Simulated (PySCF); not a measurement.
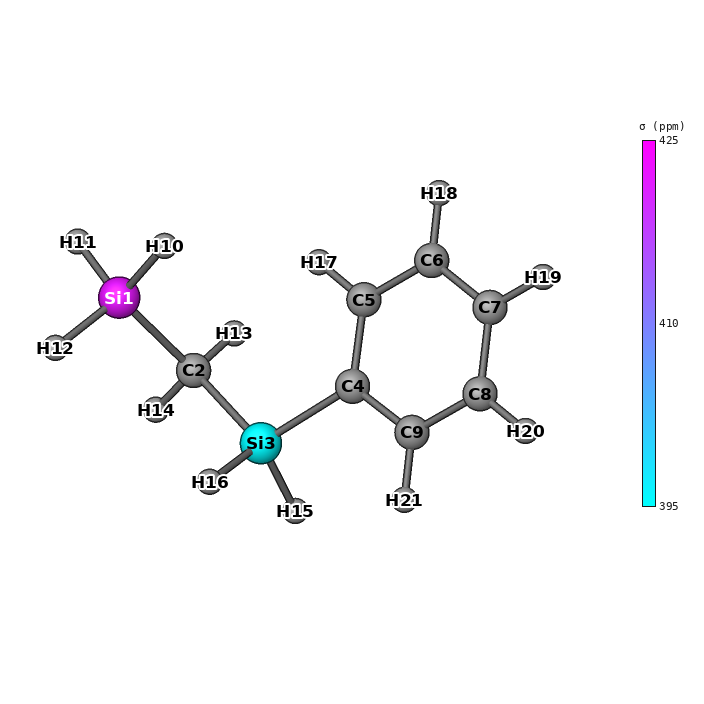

Atoms are coloured by their isotropic NMR shieldings (Si only, the others grey). The geometry was computed by an optimisation with GFN2-xTB. No frequency run is at hand to confirm it as a minimum. Level of theory: GIAO PBE0/pcSseg-1 NMR shielding, non-relativistic, gas phase (PySCF 2.14.0).

Give the isotropic NMR shieldings of the Si atoms atom by atom.

```json
{"atom": "Si1", "σ (ppm)": "422.1"}
{"atom": "Si3", "σ (ppm)": "395.5"}
```

The geometry is semi-empirical. Around Si such bond lengths and angles can be off by a tenth of an ångström or more and by several degrees, and values that hang on the shape move with them.

Time and hardware: the PBE0/pcSseg-1 NMR shielding run behind this (21 atoms in its input) took 51 s on one thread of Intel Xeon Platinum 8488C, with a peak memory of 1.1 GiB. The host was shared with other jobs, which can slow a run.
